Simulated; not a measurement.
**PbSe: how the settings move a single-point run**

Aim: see which settings change the result for PbSe, by how much, and at what cost.

Computed with an electronic-structure code (reference: DFT, PBEsol, plane waves, PAW, unless a step's input says otherwise).

5 further runs of the same task are left out: 5 that didn't finish.

### 1 The structure to begin with

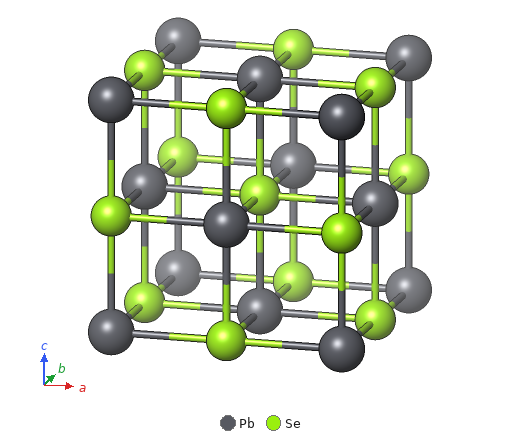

The starting structure, seen slightly off an axis (lead dark grey, selenium green). Atoms on the faces are drawn again on the opposite ones. The cell drawn here is the conventional one.

As a file:

```xyz
2
Lattice="0.0000 3.0887 3.0887 3.0887 0.0000 3.0887 3.0887 3.0887 0.0000" Properties=species:S:1:pos:R:3 pbc="T T T"
Pb    0.0000    0.0000    0.0000
Se    3.0887    3.0887    3.0887
```

### 2 Reference

input.yaml

```yaml
crystal:
  lattice:
    - [0.0, 3.088702218, 3.088702218]
    - [3.088702218, 0.0, 3.088702218]
    - [3.088702218, 3.088702218, 0.0]
  atoms:
    - { symbol: Pb, position: [0.0, 0.0, 0.0] }
    - { symbol: Se, position: [0.5, 0.5, 0.5] }
kpoints:
  mp_grid: { grid: [6, 6, 6] }
hamiltonian:
  xc: pbesol
scf:
  occupations: { method: fixed }
  n_extra_bands: 4
output:
  forces: true
  stress: true
  eigenvalues: true
```

The run is started by

```console
$ dft run input.yaml --threads 4 --pin off --max-ram 3686MiB --backend cpu --events-out ev --progress --plain --runs-dir out
```

What it wrote, shortened:

```text
Warning: RAYON_NUM_THREADS=4 ignored (pool sized by the plan → 4); use --threads N
scf.n_extra_bands = 4 over 15 filled bands (N_el = 30.0): the run solves 19 bands
[...]
Pseudopotentials: kind: paw
Pseudopotential: Pb, paw, valence charge 14, recommended cutoff 420 eV (normal), Pb.paw
Pseudopotential: Se, paw, valence charge 16, recommended cutoff 420 eV (normal), Se.paw
Functional definition: PBEsol
[...]
Crystal: 2 atoms, lattice volume = 58.933 Å³
Basis set: ecut = 420 eV, 1139 PW (Γ), exchange–correlation on 60×60×60 points (8 copies of the dense FFT grid, shifted against one another)
Bands: 19, of which v1, the nominal top of the filled ones, is band 15 counted from 1 (14 counted from 0)
Symmetry: 48 space group operations
Space group: Fm-3m (ITA 225), of the structure as read, at distance tolerance 3.9e-5 Å
k-points: 16 of 216
[...]
SCF iter   1: F=—  HF=-17180.209849 eV  |F-HF|=—  |Δ(HF+E_count)|=         —  Δρ=2.45e-3  dr2=7.00e-3  ethr=1.77e-3  ⟨swp⟩=4.5  Hψ=1202  notcnv=0  defer=16
[...]
SCF iter   6: F=-17180.206510 eV  HF=-17180.206510 eV  |F-HF|=2.37e-8  |Δ(HF+E_count)|=   3.08e-7  Δρ=5.94e-6  dr2=1.87e-8  ethr=3.33e-10  ⟨swp⟩=7.2  Hψ=1617  notcnv=0
[...]
SCF converged after 6 iterations
Free energy (F): -17180.206510 eV
[...]
E sigma→0 (E₀):  -17180.206510 eV
Fermi energy:    8.406708 eV
[...]
--- Forces (eV/Å), atoms counted from 1 ---
  atom   1  Pb    -0.00000000     0.00000000    -0.00000000
  atom   2  Se     0.00000000    -0.00000000    -0.00000000
[...]
--- Stress (GPa, compression-positive) ---
       -1.854648      -0.000000       0.000000
       -0.000000      -1.854648      -0.000000
       -0.000000       0.000000      -1.854648
  P = ⅓ Tr σ = -1.8546 GPa (-18.546 kbar)
--- Band table (eV; the first three rows and the last of 16) ---
  k-point 0: bands = ["-38.7547", "-38.7547", "-38.7526", "-38.7526", "-38.7526", "-8.2876", "-8.2876", "-8.2876", "-8.2853", "-8.2853", "-4.9554", "2.0609", "6.6762", "6.6762", "6.6762", "13.0470", "13.0470", "13.0470", "14.9395"]
[...]
```

Run time: 1.4 s. Hardware: 4 threads of an x86-64 CPU, shared host; peak memory 0.37 GiB.

### 3 Variant: dispersion d3bj

Changes to input.yaml since step 2:

```diff
@@ -12,2 +12,3 @@
   xc: pbesol
+  dispersion: d3bj
 scf:
```

The run is started by

```console
$ dft run input.yaml --threads 4 --pin off --max-ram 3686MiB --backend cpu --events-out ev --progress --plain --runs-dir out
```

What it wrote, shortened:

```text
Warning: RAYON_NUM_THREADS=4 ignored (pool sized by the plan → 4); use --threads N
scf.n_extra_bands = 4 over 15 filled bands (N_el = 30.0): the run solves 19 bands
[...]
[... 4 set-up lines as earlier in the session ...]
[...]
Crystal: 2 atoms, lattice volume = 58.933 Å³
Basis set: ecut = 420 eV, 1139 PW (Γ), exchange–correlation on 60×60×60 points (8 copies of the dense FFT grid, shifted against one another)
Bands: 19, of which v1, the nominal top of the filled ones, is band 15 counted from 1 (14 counted from 0)
[... 2 set-up lines as earlier in the session ...]
k-points: 16 of 216
[...]
SCF iter   1: F=—  HF=-17180.906179 eV  |F-HF|=—  |Δ(HF+E_count)|=         —  Δρ=2.45e-3  dr2=7.00e-3  ethr=1.77e-3  ⟨swp⟩=4.5  Hψ=1202  notcnv=0  defer=16
[...]
SCF iter   6: F=-17180.902840 eV  HF=-17180.902840 eV  |F-HF|=2.37e-8  |Δ(HF+E_count)|=   3.08e-7  Δρ=5.94e-6  dr2=1.87e-8  ethr=3.33e-10  ⟨swp⟩=7.2  Hψ=1617  notcnv=0
[...]
SCF converged after 6 iterations
Free energy (F): -17180.902840 eV
[...]
E sigma→0 (E₀):  -17180.902840 eV
Fermi energy:    8.406708 eV
[...]
--- Forces (eV/Å), atoms counted from 1 ---
  atom   1  Pb    -0.00000000     0.00000000     0.00000000
  atom   2  Se     0.00000000    -0.00000000     0.00000000
[...]
--- Stress (GPa, compression-positive) ---
       -3.775711      -0.000000      -0.000000
       -0.000000      -3.775711      -0.000000
       -0.000000       0.000000      -3.775711
  P = ⅓ Tr σ = -3.7757 GPa (-37.757 kbar)
--- Band table (eV; the first three rows and the last of 16) ---
  k-point 0: bands = ["-38.7547", "-38.7547", "-38.7526", "-38.7526", "-38.7526", "-8.2876", "-8.2876", "-8.2876", "-8.2853", "-8.2853", "-4.9554", "2.0609", "6.6762", "6.6762", "6.6762", "13.0470", "13.0470", "13.0470", "14.9395"]
[...]
```

It took 1.6 s on 4 threads of an x86-64 CPU, shared host; peak memory 0.37 GiB.

The energy moves by -348.2 meV/atom, nearly all of it the dispersion term itself (-348.2 meV/atom); that offset belongs to the model and is no gain or loss of stability; the pressure goes from -1.9 to -3.8 GPa.

### 4 Changed: mixing.ndim 2

Changes to input.yaml since step 2:

```diff
@@ -15,2 +15,4 @@
   n_extra_bands: 4
+  mixing: { ndim: 2 }
+  max_iter: 73
 output:
```

The run is started by

```console
$ dft run input.yaml --threads 4 --pin off --max-ram 3686MiB --backend cpu --events-out ev --progress --plain --runs-dir out
```

What it wrote, shortened:

```text
Warning: RAYON_NUM_THREADS=4 ignored (pool sized by the plan → 4); use --threads N
scf.n_extra_bands = 4 over 15 filled bands (N_el = 30.0): the run solves 19 bands
[...]
[... 4 set-up lines as earlier in the session ...]
[...]
Crystal: 2 atoms, lattice volume = 58.933 Å³
Basis set: ecut = 420 eV, 1139 PW (Γ), exchange–correlation on 60×60×60 points (8 copies of the dense FFT grid, shifted against one another)
Bands: 19, of which v1, the nominal top of the filled ones, is band 15 counted from 1 (14 counted from 0)
[... 2 set-up lines as earlier in the session ...]
k-points: 16 of 216
[...]
SCF iter   1: F=—  HF=-17180.209849 eV  |F-HF|=—  |Δ(HF+E_count)|=         —  Δρ=2.45e-3  dr2=7.00e-3  ethr=1.77e-3  ⟨swp⟩=4.5  Hψ=1202  notcnv=0  defer=16
[...]
SCF iter   8: F=-17180.206510 eV  HF=-17180.206510 eV  |F-HF|=1.61e-8  |Δ(HF+E_count)|=   6.26e-8  Δρ=5.32e-6  dr2=2.26e-8  ethr=3.33e-10  ⟨swp⟩=4.2  Hψ=1054  notcnv=0
[...]
SCF converged after 8 iterations
Free energy (F): -17180.206510 eV
[...]
E sigma→0 (E₀):  -17180.206510 eV
Fermi energy:    8.406721 eV
[...]
--- Forces (eV/Å), atoms counted from 1 ---
  atom   1  Pb    -0.00000000     0.00000000    -0.00000000
  atom   2  Se     0.00000000    -0.00000000    -0.00000000
[...]
--- Stress (GPa, compression-positive) ---
       -1.854762       0.000000       0.000000
        0.000000      -1.854762      -0.000000
        0.000000       0.000000      -1.854762
  P = ⅓ Tr σ = -1.8548 GPa (-18.548 kbar)
--- Band table (eV; the first three rows and the last of 16) ---
  k-point 0: bands = ["-38.7552", "-38.7552", "-38.7530", "-38.7530", "-38.7530", "-8.2877", "-8.2877", "-8.2877", "-8.2855", "-8.2855", "-4.9554", "2.0609", "6.6762", "6.6762", "6.6762", "13.0470", "13.0470", "13.0470", "14.9396"]
[...]
```

It took 1.7 s on 4 threads of an x86-64 CPU, shared host; peak memory 0.36 GiB.

The changed mixing doesn't alter the result here (within 0.5 meV/atom). Cost: 8 SCF cycles against 6.

### 5 Changed: ecutwfc 600

Changes to input.yaml since step 2:

```diff
@@ -19 +19,3 @@
   eigenvalues: true
+basis:
+  ecutwfc: 600
```

The run is started by

```console
$ dft run input.yaml --threads 4 --pin off --max-ram 3686MiB --backend cpu --events-out ev --progress --plain --runs-dir out
```

What it wrote, shortened:

```text
Warning: RAYON_NUM_THREADS=4 ignored (pool sized by the plan → 4); use --threads N
scf.n_extra_bands = 4 over 15 filled bands (N_el = 30.0): the run solves 19 bands
[...]
[... 4 set-up lines as earlier in the session ...]
[...]
Crystal: 2 atoms, lattice volume = 58.933 Å³
Basis set: ecut = 600 eV, 1989 PW (Γ), exchange–correlation on 72×72×72 points (8 copies of the dense FFT grid, shifted against one another)
Bands: 19, of which v1, the nominal top of the filled ones, is band 15 counted from 1 (14 counted from 0)
[... 2 set-up lines as earlier in the session ...]
k-points: 16 of 216
[...]
SCF iter   1: F=—  HF=-17180.210942 eV  |F-HF|=—  |Δ(HF+E_count)|=         —  Δρ=2.49e-3  dr2=7.19e-3  ethr=1.77e-3  ⟨swp⟩=4.8  Hψ=1221  notcnv=0  defer=19
[...]
SCF iter   6: F=-17180.207724 eV  HF=-17180.207724 eV  |F-HF|=1.99e-8  |Δ(HF+E_count)|=   2.77e-7  Δρ=5.42e-6  dr2=1.64e-8  ethr=3.33e-10  ⟨swp⟩=7.1  Hψ=1620  notcnv=0
[...]
SCF converged after 6 iterations
Free energy (F): -17180.207724 eV
[...]
E sigma→0 (E₀):  -17180.207724 eV
Fermi energy:    8.406491 eV
[...]
--- Forces (eV/Å), atoms counted from 1 ---
  atom   1  Pb    -0.00000000    -0.00000000     0.00000000
  atom   2  Se     0.00000000    -0.00000000     0.00000000
[...]
--- Stress (GPa, compression-positive) ---
       -1.855984      -0.000000      -0.000000
        0.000000      -1.855984      -0.000000
        0.000000       0.000000      -1.855984
  P = ⅓ Tr σ = -1.8560 GPa (-18.560 kbar)
--- Band table (eV; the first three rows and the last of 16) ---
  k-point 0: bands = ["-38.7588", "-38.7588", "-38.7566", "-38.7566", "-38.7566", "-8.2882", "-8.2882", "-8.2882", "-8.2859", "-8.2859", "-4.9554", "2.0606", "6.6761", "6.6761", "6.6761", "13.0469", "13.0469", "13.0469", "14.9391"]
[...]
```

Wall time 1.9 s (4 threads of an x86-64 CPU, shared host); peak memory 0.41 GiB.

Changing the cutoff moves the energy by -0.6 meV/atom. More plane waves (600 against 420 eV) lower the energy, so the reference carries about that much basis error.

### 6 Changing settings: xc_grid 1

Changes to input.yaml since step 2:

```diff
@@ -19 +19,3 @@
   eigenvalues: true
+basis:
+  xc_grid: 1
```

The run is started by

```console
$ dft run input.yaml --threads 4 --pin off --max-ram 3686MiB --backend cpu --events-out ev --progress --plain --runs-dir out
```

What it wrote, shortened:

```text
Warning: RAYON_NUM_THREADS=4 ignored (pool sized by the plan → 4); use --threads N
scf.n_extra_bands = 4 over 15 filled bands (N_el = 30.0): the run solves 19 bands
[...]
[... 4 set-up lines as earlier in the session ...]
[...]
Crystal: 2 atoms, lattice volume = 58.933 Å³
Basis set: ecut = 420 eV, 1139 PW (Γ)
Bands: 19, of which v1, the nominal top of the filled ones, is band 15 counted from 1 (14 counted from 0)
[... 2 set-up lines as earlier in the session ...]
k-points: 16 of 216
[...]
SCF iter   1: F=—  HF=-17180.209850 eV  |F-HF|=—  |Δ(HF+E_count)|=         —  Δρ=2.45e-3  dr2=7.00e-3  ethr=1.77e-3  ⟨swp⟩=4.5  Hψ=1202  notcnv=0  defer=16
[...]
SCF iter   6: F=-17180.206512 eV  HF=-17180.206512 eV  |F-HF|=2.37e-8  |Δ(HF+E_count)|=   3.08e-7  Δρ=5.94e-6  dr2=1.87e-8  ethr=3.33e-10  ⟨swp⟩=7.2  Hψ=1617  notcnv=0
[...]
SCF converged after 6 iterations
Free energy (F): -17180.206512 eV
[...]
E sigma→0 (E₀):  -17180.206512 eV
Fermi energy:    8.406709 eV
[...]
--- Forces (eV/Å), atoms counted from 1 ---
  atom   1  Pb     0.00000000     0.00000000    -0.00000000
  atom   2  Se     0.00000000    -0.00000000     0.00000000
[...]
--- Stress (GPa, compression-positive) ---
       -1.854618       0.000000       0.000000
       -0.000000      -1.854618       0.000000
       -0.000000       0.000000      -1.854618
  P = ⅓ Tr σ = -1.8546 GPa (-18.546 kbar)
--- Band table (eV; the first three rows and the last of 16) ---
  k-point 0: bands = ["-38.7547", "-38.7547", "-38.7526", "-38.7526", "-38.7526", "-8.2876", "-8.2876", "-8.2876", "-8.2853", "-8.2853", "-4.9554", "2.0609", "6.6762", "6.6762", "6.6762", "13.0470", "13.0470", "13.0470", "14.9395"]
[...]
```

Wall time 1.5 s (4 threads of an x86-64 CPU, shared host); peak memory 0.36 GiB.

Changing the numerical grids hardly moves the energy: 0.0 meV/atom.

### 7 Changing settings: occupations.method gaussian, occupations.width 0.05

Changes to input.yaml since step 2:

```diff
@@ -13,3 +13,3 @@
 scf:
-  occupations: { method: fixed }
+  occupations: { method: gaussian, width: 0.05 }
   n_extra_bands: 4
```

The run is started by

```console
$ dft run input.yaml --threads 4 --pin off --max-ram 3686MiB --backend cpu --events-out ev --progress --plain --runs-dir out
```

What it wrote, shortened:

```text
Warning: RAYON_NUM_THREADS=4 ignored (pool sized by the plan → 4); use --threads N
scf.n_extra_bands = 4 over 15 filled bands (N_el = 30.0): the run solves 19 bands
[...]
[... 4 set-up lines as earlier in the session ...]
[...]
Crystal: 2 atoms, lattice volume = 58.933 Å³
Basis set: ecut = 420 eV, 1139 PW (Γ), exchange–correlation on 60×60×60 points (8 copies of the dense FFT grid, shifted against one another)
Bands: 19, of which v1, the nominal top of the filled ones, is band 15 counted from 1 (14 counted from 0)
[... 2 set-up lines as earlier in the session ...]
k-points: 16 of 216
[...]
SCF iter   1: F=—  HF=-17180.209804 eV  |F-HF|=—  |Δ(HF+E_count)|=         —  Δρ=2.45e-3  dr2=6.98e-3  ethr=1.77e-3  ⟨swp⟩=6.1  Hψ=1469  notcnv=0
[...]
SCF iter   6: F=-17180.206510 eV  HF=-17180.206510 eV  |F-HF|=2.44e-8  |Δ(HF+E_count)|=   3.15e-7  Δρ=6.00e-6  dr2=1.91e-8  ethr=3.33e-10  ⟨swp⟩=5.4  Hψ=1389  notcnv=0
[...]
SCF converged after 6 iterations
Free energy (F): -17180.206510 eV
[...]
E sigma→0 (E₀):  -17180.206509 eV
Entropy (-TS):   -0.000000 eV (-0.000 meV/atom)
Fermi energy:    8.551471 eV
[...]
--- Forces (eV/Å), atoms counted from 1 ---
  atom   1  Pb    -0.00000000     0.00000000    -0.00000000
  atom   2  Se     0.00000000     0.00000000    -0.00000000
[...]
--- Stress (GPa, compression-positive) ---
       -1.854656      -0.000000       0.000000
        0.000000      -1.854656       0.000000
        0.000000       0.000000      -1.854656
  P = ⅓ Tr σ = -1.8547 GPa (-18.547 kbar)
--- Band table (eV; the first three rows and the last of 16) ---
  k-point 0: bands = ["-38.7547", "-38.7547", "-38.7526", "-38.7526", "-38.7526", "-8.2876", "-8.2876", "-8.2876", "-8.2853", "-8.2853", "-4.9554", "2.0609", "6.6762", "6.6762", "6.6762", "13.0470", "13.0470", "13.0470", "14.9395"]
[...]
```

It took 1.4 s on 4 threads of an x86-64 CPU, shared host; peak memory 0.37 GiB.

Changing the smearing leaves the energy as it was (0.0 meV/atom).

### 8 Side by side

```tsv
run	ending	energy change	pressure (GPa)	gap (eV)	force (eV/Å)	cycles	time
reference	converged	0	-1.9	0.29	0.00	6	1.4 s
1: dispersion d3bj	converged	-348.2 meV/atom (offset of the dispersion model)	-3.8	0.29	0.00	6	1.6 s
2: mixing.ndim 2	converged	0.0 meV/atom	-1.9	0.29	0.00	8	1.7 s
3: ecutwfc 600	converged	-0.6 meV/atom	-1.9	0.29	0.00	6	1.9 s
4: xc_grid 1	converged	0.0 meV/atom	-1.9	0.29	0.00	6	1.5 s
5: occupations.method gaussian, occupations.width 0.05	converged	0.0 meV/atom (σ→0)	-1.9	0.29	0.00	6	1.4 s
```

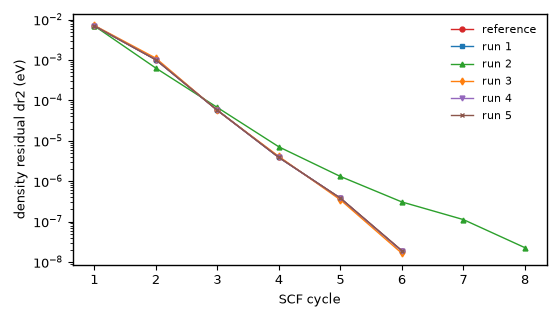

Residual by cycle in the longest SCF loop of each run; runs are numbered as in the table.

The pressure spans -3.8 to -1.9 GPa over the reference and the converged variants. The gap of the reference lacks spin-orbit coupling, though the cell holds Pb.
